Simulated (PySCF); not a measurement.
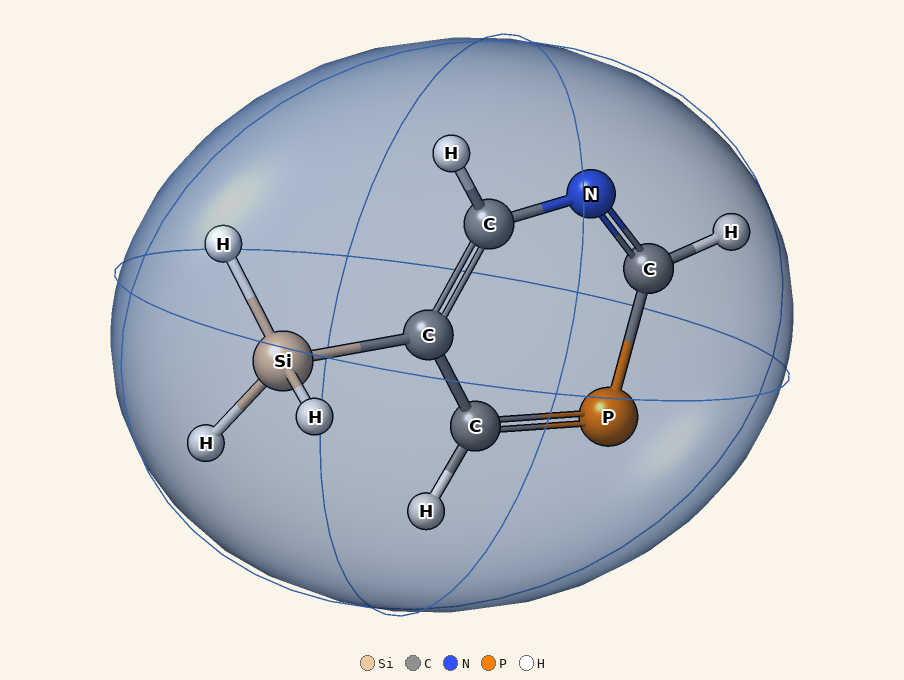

The ellipsoid shows the static dipole polarisability: its half-axes are proportional to the principal values. The computed structure is the end point of a GFN2-xTB optimisation. No frequency run is at hand to confirm it as a minimum. Level of theory: PBE0/def2-SVPD (PySCF 2.14.0).

> Give the principal values, the mean and the anisotropy.

Principal values 68.4, 104.9, 137.9 bohr³; mean 103.7 bohr³ (15.37 Å³); anisotropy 60.2 bohr³, so the longest axis is 2.02 times the shortest.

The geometry is semi-empirical. Around P, Si such bond lengths and angles can be off by a tenth of an ångström or more and by several degrees, and values that hang on the shape move with them.

Run time: the TDDFT PBE0/def2-SVPD run behind this (13 atoms in its input) took 82 s on one thread (processor not recorded).
